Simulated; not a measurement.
# SrHfO3 (model cell, started as cubic perovskite with Hf in the octahedra): a soft mode frozen in, part 3 of 3

Which phase does SrHfO3 (model cell, started as cubic perovskite with Hf in the octahedra) fall into along its unstable mode, and how much energy does it gain?

DFT LDA, scalar-relativistic, plane waves, PAW; PAW set soft_1.

So far. Step 5 (Energy along the mode, all amplitudes (two of the runs …): The lowest of the steps tried is at 0.45 Å, 37.2 meV/atom below the parent; the bottom of the well need not coincide with a step. Step 7 (The new phase in its own primitive cell): The largest force component left is 0.27 meV/Å and the pressure is -0.004 GPa, within the tolerances set. The cell now holds 13.12 Å³/atom. The relaxed cell has a = 5.654, c = 8.207 Å (conventional setting).

The structure was built from a prototype and need not be the compound's stable phase.

### Step 8. Modes of the new phase, k-mesh 6×6×6

A relaxed structure may still be a saddle point, so its zone-centre modes are computed. The response to a homogeneous field gives the Born charges and the dielectric tensor.

input.yaml reads:

```yaml
crystal:
  lattice:
    - [-2.8268345258, 2.8268345258, 4.1035414716]
    - [2.8268345258, -2.8268345258, 4.1035414716]
    - [2.8268345258, 2.8268345258, -4.1035414716]
  atoms:
    - { symbol: Sr, position: [0.75, 0.25, 0.5] }
    - { symbol: Sr, position: [0.25, 0.75, 0.5] }
    - { symbol: Hf, position: [0.0, 0.0, 0.0] }
    - { symbol: Hf, position: [0.5, 0.5, 0.0] }
    - { symbol: O, position: [0.8097151075, 0.3097151075, 0.119430215] }
    - { symbol: O, position: [0.1902848925, 0.6902848925, 0.880569785] }
    - { symbol: O, position: [0.75, 0.75, 0.0] }
    - { symbol: O, position: [0.25, 0.25, 0.0] }
    - { symbol: O, position: [0.3097151075, 0.1902848925, 0.5] }
    - { symbol: O, position: [0.6902848925, 0.8097151075, 0.5] }
kpoints:
  mp_grid: { grid: [6, 6, 6] }
hamiltonian:
  xc: lda
  pseudopotentials: { kind: paw, paw: { folder: soft_1 }, xc_functional: pbe }
scf:
  occupations: { method: fixed }
output:
  eigenvalues: true
phonons:
  method: dfpt
  dielectric: true
  rigid_motions: translations
```

Launch:

```sh
$ dft run input.yaml --threads 8 --pin off --max-ram 16384MiB --backend cpu --events-out ev --progress --plain --runs-dir out
```

Numbers of over 12 decimals in the logs are rounded to 6 here.

The program printed:

```text
[...]
Crystal: 10 atoms, lattice volume = 131.165 Å³
Basis set: ecut = 420 eV, 2589 PW (Γ), exchange–correlation on 80×80×80 points (8 copies of the dense FFT grid, shifted against one another)
Bands: 65, of which v1, the nominal top of the filled ones, is band 54 counted from 1 (53 counted from 0)
Symmetry: 16 space group operations
k-points: 112 of 216 (irreducible under 1 space group operation, time reversal used)
[...]
SCF iter   1: F=—  HF=-41197.418780 eV  |F-HF|=—  |Δ(HF+E_count)|=         —  Δρ=9.13e-2  dr2=8.99e0  ethr=3.10e-3  ⟨swp⟩=5.1  Hψ=25113  notcnv=0  defer=795
[...]
SCF iter  13: F=-41194.802405 eV  HF=-41194.802405 eV  |F-HF|=5.09e-11  |Δ(HF+E_count)|=  2.18e-11  Δρ=1.86e-7  dr2=3.60e-11  ethr=1.00e-12  ⟨swp⟩=18.9  Hψ=57627  notcnv=0
SCF 1 converged in 13 iterations: F = -41194.802405 eV  dr2 = 3.60e-11
[...]
NSCF: frozen V_eff on 4 k-points
DFPT response loops at Γ: preconditioner auto → none (the input reference at scf.mixing.eps_inf says where Resta's filter doesn't serve); β = 0.50; Broyden in place of MSR1
SCF converged after 13 iterations
Free energy (F): -41194.802405 eV
[...]
Internal energy: -41194.802405 eV  (E = F + TS)
E sigma→0 (E₀):  -41194.802405 eV
Fermi energy:    10.584508 eV
[...]
--- Band table (eV; the first three rows and the last of 112) ---
  k-point 0: bands = [... 50 lower, 10.3943, 10.5084, 10.5845, 10.5845, 14.6417, 14.6417, 15.0916, 15.7056, ... 7 higher]
  k-point 1: bands = [... 50 lower, 10.2433, 10.3975, 10.4486, 10.4738, 14.7194, 15.1791, 15.6126, 16.1785, ... 7 higher]
  k-point 2: bands = [... 50 lower, 10.0269, 10.3109, 10.3483, 10.4902, 14.9031, 16.2145, 16.4648, 16.8851, ... 7 higher]
  k-point 111: bands = [... 50 lower, 9.7981, 10.3250, 10.5361, 10.5361, 15.4691, 16.5474, 16.5474, 17.0173, ... 7 higher]
--- Phonons (Γ-DFPT): 8 representative perturbations + reference, on 112 of 216 k-points (Σ response iterations 34) ---
  k mesh reduced under 1 symmetry operation, with k and −k counted as one. Each operation leaves every solved perturbation unchanged. A smaller set is not considered because the run solves the response to a homogeneous field
  ASR residual: 1.436e-4 → 0.000e0 eV/Å²; symmetrization residual: 1.937e-5 eV/Å²
  ASR residual per site (eV/Å²): 9.61e-5 9.61e-5 6.58e-5 6.58e-5 9.90e-5 9.90e-5 1.44e-4 1.44e-4 9.90e-5 9.90e-5
  Γ frequencies (cm⁻¹): -79.72 -79.72 0.00 0.00 0.00 103.15 103.15 139.67 139.67 146.51 155.00 178.73 178.73 204.52 204.52 222.01 230.65 257.37 270.68 270.68 277.70 386.55 386.55 417.36 545.46 545.46 578.00 618.59 625.06 837.29
  ε∞ (high-frequency dielectric tensor):
        4.452975     0.000000     0.000000
        0.000000     4.452975     0.000000
       -0.000000    -0.000000     4.607037
  softest optical mode at Γ: -79.72 cm⁻¹; the repairs (sum rule, projections) moved no ω² at Γ by more than (3.51 cm⁻¹)²
  Born effective charges Z* (e; rows j = field, columns β = displacement):
    site 0:
         2.40935   -0.00000    0.00000
        -0.00000    2.40935    0.00000
         0.00000   -0.00000    2.75702
    site 1:
         2.40935   -0.00000    0.00000
        -0.00000    2.40935    0.00000
         0.00000   -0.00000    2.75702
    site 2:
         5.69537    0.40736    0.00000
        -0.40736    5.69537    0.00000
         0.00000   -0.00000    5.77074
    site 3:
         5.69537   -0.40736    0.00000
         0.40736    5.69537   -0.00000
        -0.00000    0.00000    5.77074
    site 4:
        -3.14097    1.28417    0.00000
         1.28417   -3.14097    0.00000
         0.00000   -0.00000   -1.98113
    site 5:
        -3.14097    1.28417   -0.00000
         1.28417   -3.14097   -0.00000
         0.00000    0.00000   -1.98113
    site 6:
        -1.82278   -0.00000   -0.00000
        -0.00000   -1.82278    0.00000
         0.00000    0.00000   -4.56550
    site 7:
        -1.82278   -0.00000   -0.00000
        -0.00000   -1.82278   -0.00000
         0.00000   -0.00000   -4.56550
    site 8:
        -3.14097   -1.28417    0.00000
        -1.28417   -3.14097    0.00000
         0.00000   -0.00000   -1.98113
    site 9:
        -3.14097   -1.28417    0.00000
        -1.28417   -3.14097    0.00000
         0.00000   -0.00000   -1.98113
  Z* charge neutrality: 2.654e-5 e pre-enforcement
  k-mesh period / interband length: 33.9 Å / 1.54 Å = 22.06 at k = (0.0000, 0.0000, 0.0000), direct gap 4.057 eV — 14 or more, which is no proof of convergence
  optical modes at Γ without the LO–TO term, one row a degenerate level:
      ω (cm⁻¹)  modes    IR ((D/Å)²/amu)
        -79.72      2             0.0000
        103.15      2            29.2059
        139.67      2             0.0000
        146.51      1             0.0000
        155.00      1             2.2976
        178.73      2            39.0103
        204.52      2             0.0572
[...]
optical modes at Γ + LO–TO along q̂ = [1.0000, 0.0000, 0.0000]:
      ω (cm⁻¹)  modes    IR ((D/Å)²/amu)
[...]
optical modes at Γ + LO–TO along q̂ = [0.0000, 1.0000, 0.0000]:
      ω (cm⁻¹)  modes    IR ((D/Å)²/amu)
[...]
optical modes at Γ + LO–TO along q̂ = [0.0000, 0.0000, 1.0000]:
      ω (cm⁻¹)  modes    IR ((D/Å)²/amu)
[...]
230.65      1             0.0000
        257.37      1             0.0000
        270.68      2            36.7728
        277.70      1             0.0000
        386.55      2             0.0000
        404.04      1            14.1364
        417.36      1             0.0000
        545.46      2            69.9248
        618.59      1             0.0000
        625.06      1             0.0000
        745.56      1            81.2035
        837.29      1             0.0000
```

Elapsed: 4.1 min, on 8 threads of Arm Neoverse V2, shared host; peak memory 3.9 GiB; 32 min of CPU time.

Numbers from this step:

```
sum-rule residual before enforcement                    : 1.44e-4 eV/Å²
miss of the charge sum rule                             : 2.65e-5 e
point group                                             : 4/mmm
highest optical mode at the zone centre (no LO-TO term) : 837.3 cm⁻¹
lowest optical zone-centre mode                         : -79.72 cm⁻¹
mean high-frequency dielectric constant                 : 4.504
largest Born charge (third of the trace)                : 5.721 e
top of the zone-centre spectrum with the field          : 837.3 cm⁻¹
```

Without the LO-TO term. Patterns of degenerate modes are one choice out of their space. The modes at Γ (shares of kinetic energy by element, %) (negative means imaginary):

```csv
mode,frequency (cm⁻¹),symmetry,Sr %,Hf %,O %
1,-79.7,Eg,16,0,84
2,-79.7,Eg,16,0,84
3,0.0,acoustic,28,57,15
4,0.0,acoustic,28,57,15
5,0.0,acoustic,28,57,15
6,103.2,Eu,59,8,33
7,103.2,Eu,59,8,33
8,139.7,Eg,83,0,17
9,139.7,Eg,83,0,17
10,146.5,B2g,100,0,0
11,155.0,A2u,71,26,3
12,178.7,Eu,8,54,37
13,178.7,Eu,8,54,37
14,204.5,Eu,5,38,56
15,204.5,Eu,5,38,56
16,222.0,A2u,1,16,84
17,230.7,A1u,0,100,0
18,257.4,B1u,0,0,100
19,270.7,Eu,0,40,60
20,270.7,Eu,0,40,60
21,277.7,A1g,0,0,100
22,386.6,Eg,1,0,99
23,386.6,Eg,1,0,99
24,417.4,B2g,0,0,100
25,545.5,Eu,0,1,98
26,545.5,Eu,0,1,98
27,578.0,A2u,0,2,98
28,618.6,B1g,0,0,100
29,625.1,A2g,0,0,100
30,837.3,A2g,0,0,100
```

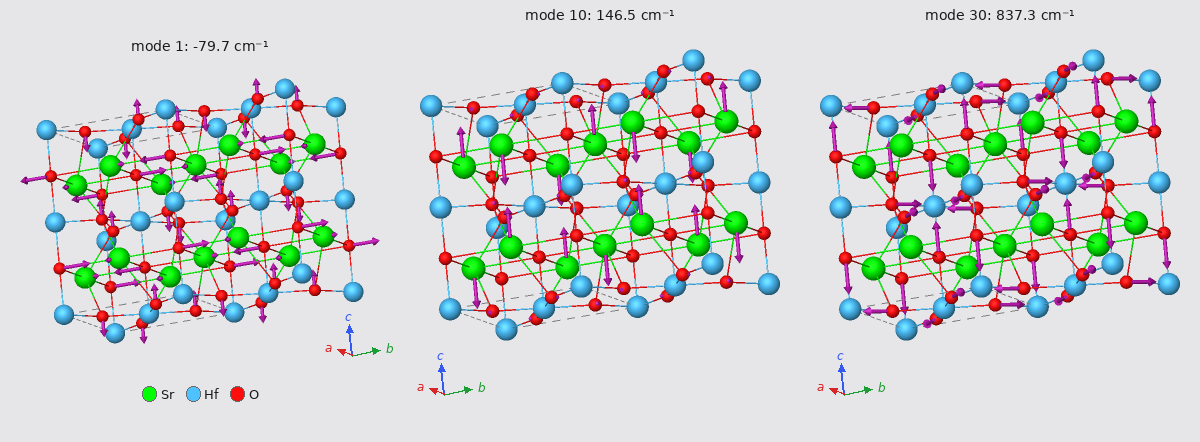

Displacement patterns of modes 1, 10 and 30 at Γ; arrows are exaggerated. 1×2×1 conventional cells are drawn. Some periodic images of atoms are drawn too.

Optical modes at the zone centre, without and with the macroscopic field of the longitudinal modes; each column is sorted by frequency, so a row need not hold one and the same mode. Modes with and without the field, by row:

```csv
rank among optical modes,no field (cm⁻¹),"q along (1, 0, 0) (cm⁻¹)","q along (0, 0, 1) (cm⁻¹)"
1,-79.7,-79.7,-79.7
2,-79.7,-79.7,-79.7
3,103.2,103.2,103.2
4,103.2,132.7,103.2
5,139.7,139.7,139.7
6,139.7,139.7,139.7
7,146.5,146.5,146.5
8,155,155,157.8
9,178.7,178.7,178.7
10,178.7,204.5,178.7
11,204.5,204.5,204.5
12,204.5,222,204.5
13,222,229.1,230.7
14,230.7,230.7,257.4
15,257.4,257.4,270.7
16,270.7,270.7,270.7
17,270.7,277.7,277.7
18,277.7,386.6,386.6
19,386.6,386.6,386.6
20,386.6,387.1,404
21,417.4,417.4,417.4
22,545.5,545.5,545.5
23,545.5,578,545.5
24,578,618.6,618.6
25,618.6,625.1,625.1
26,625.1,716.2,745.6
27,837.3,837.3,837.3
```

Born charge (rows field, columns displacement) (e), principal values of the symmetric part by kind of site:

| atom | atoms with these values | low | middle | high | mean |
| --- | --- | --- | --- | --- | --- |
| Sr1 | 2 | 2.41 | 2.41 | 2.76 | 2.53 |
| Hf3 | 2 | 5.70 | 5.70 | 5.77 | 5.72 |
| O5 | 4 | -4.43 | -1.98 | -1.86 | -2.75 |
| O7 | 2 | -4.57 | -1.82 | -1.82 | -2.74 |

In full for O7:

```
-1.82  0.00  0.00
 0.00 -1.82  0.00
 0.00  0.00 -4.57
```

High-frequency dielectric tensor:

```
4.45 0.00 0.00
0.00 4.45 0.00
0.00 0.00 4.61
```

Transverse modes; imaginary modes are left out. Infrared lines, with heights relative to the strongest:

```
position (cm⁻¹)  label  relative intensity
            103     Eu                  42
            140     Eg                 0.0
            146    B2g                 0.0
            155    A2u                 3.3
            179     Eu                  56
            204     Eu                 0.1
            222    A2u                  79
            231    A1u                 0.0
            257    B1u                 0.0
            271     Eu                  53
            278    A1g                 0.0
            387     Eg                 0.0
            417    B2g                 0.0
            546     Eu                 100
            578    A2u                  54
            619    B1g                 0.0
            625    A2g                 0.0
            837    A2g                 0.0
```

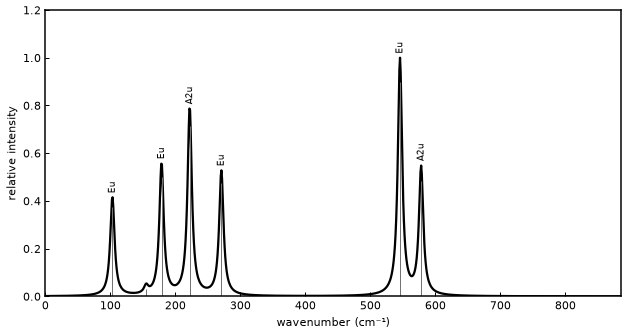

The infrared spectrum, broadened with Lorentzians of width 8 cm⁻¹; bars mark the lines.

Before it was imposed, the acoustic sum rule was missed by 1.4e-4 eV/Å² and the charge sum rule by 2.7e-5 e. Small misses are needed for a sound result but don't prove that mesh and cutoff are converged. The lowest optical mode is imaginary, 79.7i cm⁻¹, so the energy falls along it.

### Step 9. Results

```yaml
unstable_mode_of_the_parent: q = (-0.5, -0.5, -0.5), 187i cm⁻¹
depth_at_the_lowest_point_sampled: 37.2 meV/atom
largest_atomic_shift_at_that_point: 0.45 Å
space_group_reached_within_0p01_a: I4/mcm
energy_gained_over_the_parent_first_relaxation_on_the_mesh_of_the_frozen_mode: 45.6 meV/atom
volume_per_atom_phase_reached: 13.1 Å³
gap_on_the_k_mesh_phase_reached: 4.06 eV
lowest_optical_zone_centre_mode_phase_reached: -79.7 cm⁻¹
highest_optical_mode_at_the_zone_centre_no_lo_to_term_phase_reached: 837 cm⁻¹
```

In words: Along this mode the structure falls into I4/mcm, 45.6 meV/atom below the parent. At the parent's cell the well is 37.23 meV/atom deep on the steps tried, with its lowest point at a shift of 0.45 Å. Relaxing atoms and cell changes the gain by +8.38 meV/atom against the lowest step (energies at zero smearing). The new phase still has an imaginary mode at the zone centre of its cell, so it is a saddle point on the way to a lower structure. Of the 4 patterns followed to their end from this parent, this one ends 4.29 meV/atom above the lowest, Imma. Each path keeps the symmetry of its pattern, so a lower phase may lie along a pattern not tried. Spin-orbit coupling is left out, which can matter for the heavy elements here. The PAW files were made for PBE and serve the other functionals too. The starting cell was built on a prototype and not taken from a measurement, so the phase need not exist.

[Logs are printed without paths, hosts, clocks, repeated set-up lines and the standing remarks that a program may print on its own settings, such as how far it seeks lower states.]

[Hosts, paths, dates, database ids (printed as entryN), source tags and the programs' standing remarks are cut or masked in the printed files.]
